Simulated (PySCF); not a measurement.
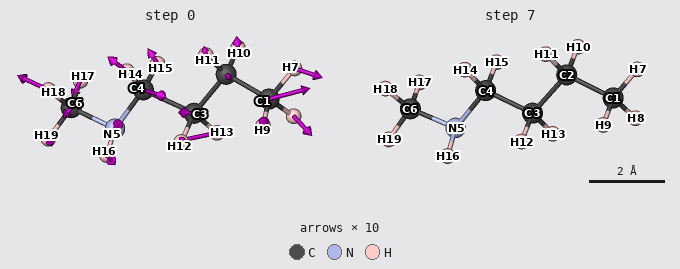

The structure of C$_{5}$H$_{13}$N before (left) and after (right) a relaxation, at one scale. The purple arrows give the displacements, 10 times their true length.

A ball-and-stick model, seen from a free direction.

The start comes from MMFF94s. Its atoms were then displaced at random by about 0.03 Å.

Method: PBE0-D3(BJ)/def2-SVP geometry optimisation, gas phase in PySCF 2.14.0, density-fitted response routines. 

> What changed between the two?

Over 7 geometry steps the energy falls by 99.3 kJ/mol. The atom that moves furthest after the best rigid fit is H13 (0.13 Å). Largest moves by element: H 0.13 Å, C 0.12 Å, N 0.05 Å. Some distances before and after: C3–C4 1.671 → 1.518 Å, C4–H15 1.037 → 1.106 Å, C1–H9 1.043 → 1.102 Å, C1–C2 1.461 → 1.520 Å. Among the angles between lasting bonds that change: C3–C4–H14 99.1° → 109.2°, N5–C4–H15 117.5° → 108.1°, C2–C1–H9 119.6° → 111.3°.

Timing: the PBE0-D3(BJ)/def2-SVP geometry optimisation behind this (19 atoms in its input) took 66 s of wall time on one thread of Arm Neoverse V1, with a peak memory of 0.64 GiB. The host was shared with other jobs, which can slow a run.
